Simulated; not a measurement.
# States layer by layer in Te/Au(100)

The density of states of Te/Au(100), projected onto the atoms of each layer (PBE, 5 × 5 k-points in the plane). Symbols along the top name the layers, the dashed line is the Fermi level. The brightest or darkest 1 % of values share one colour.

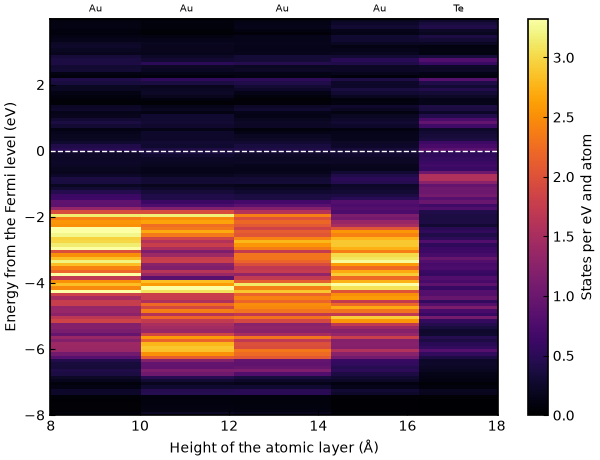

Within 1 eV of the Fermi level the Te layer at 17.1 Å (one atom a cell, where full layers have four) has the most states, 0.73 per eV and atom, and the Au layer at 13.2 Å the fewest, 0.23. There is one Te atom to 33.3 Å² of surface. Te sits on the upper face alone, in hollows; whether it would rather sit elsewhere isn't told here. The lower face is bare. Spin–orbit coupling is left out.

Unless a measurement is named, the values are calculated.

Run time: 2.8 min on 4 threads of Arm Neoverse V1, shared host (relaxation of atoms and DOS, PBE, TeAu16, 17 atoms, k-mesh 5×5×1, cutoff 420 eV).
